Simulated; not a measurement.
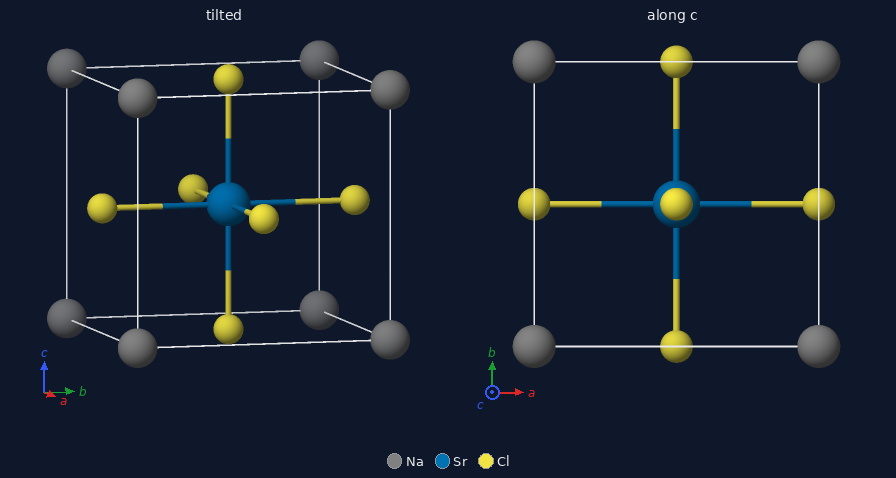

An orthographic ball-and-stick view of the structure, slightly off an axis and along the c axis. The edges of the conventional unit cell are marked.

NaSrCl$_{3}$, space group P4/mmm (No. 123), a = 5.625 Å, b = 5.625 Å, c = 5.400 Å, α = 90.00°, β = 90.00°, γ = 90.00°. Origin of the cell: a structure type filled with these elements by a generator (whether the compound takes this form wasn't checked). The cell was then strained or its atoms displaced on purpose. It was run through an electronic-structure code as a DFT input.

This one geometry was computed with an electronic-structure code (DFT, plane waves, PAW) at three levels of theory: HSE06, r2SCAN and PBE. It was relaxed with r2SCAN and then strained.

How does the band gap change with the level of theory?

Answer. PBE: a gap of 3.65 eV, indirect; r2SCAN: a gap of 4.41 eV, indirect; HSE06: a gap of 4.91 eV, indirect.

Collect the results in a table.

Answer.
| level | cutoff (eV) | k-mesh of the run's cell | gap (eV) | pressure (GPa) |
| --- | --- | --- | --- | --- |
| HSE06 | 420 | 4×4×4 | 4.91 | 1.2 |
| r2SCAN | 500 | 4×4×4 | 4.41 | 1.1 |
| PBE | 420 | 4×4×4 | 3.65 | 1.4 |

Gaps are taken on the k-mesh, the band path or extra points of each run.

Wall time of the runs with 5 atoms in the input: PBE single point, 3.7 s; r2SCAN single point, 7.8 s; HSE06 single point, 1.7 min. They ran on 4 threads of Arm Neoverse N1. Each time covers all that its run computed. The hosts were shared, and the program was a development build.
